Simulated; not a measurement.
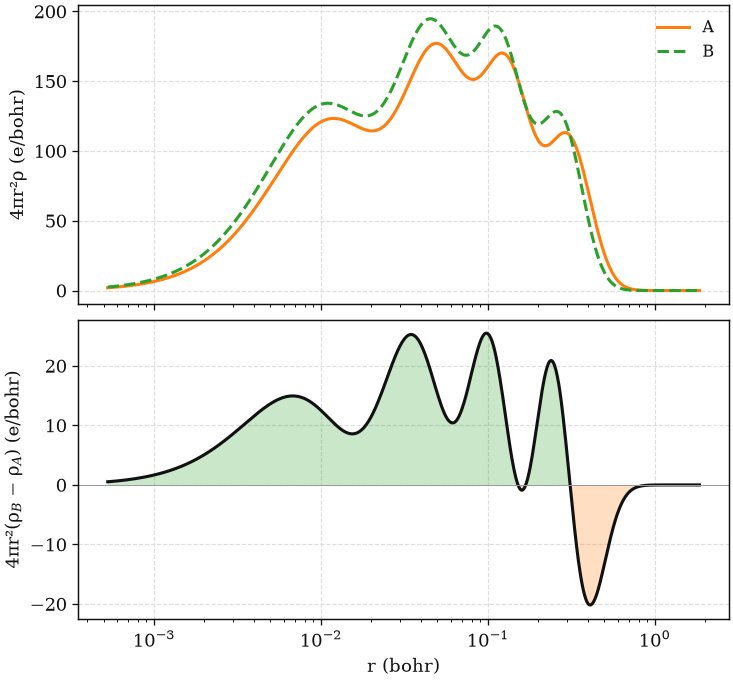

Two nuclei with the same 56 electrons, [Kr] 4d10 4f10 (high spin), were computed: Am³⁹⁺; Lr⁴⁷⁺. Method: non-relativistic Kohn-Sham, PBEsol, spin-polarised, spherical densities, point nucleus; computed with the in-house radial solver.

The plot shows both radial densities and the radial density of run B less that of run A; on the logarithmic r axis, areas aren't charges.

Which run is A and which is B? Where does the charge move?

Answer. A is Am³⁹⁺; B is Lr⁴⁷⁺. B holds 4.1 electrons more than A where the difference is positive (most at r = 0.098 bohr) and 4.1 electrons fewer where it is negative (most at r = 0.41 bohr), with no net change. The larger nuclear charge draws every shell in.

Time and hardware: two timed runs behind this took 0.12 s of wall time each, on one thread (processor not recorded).
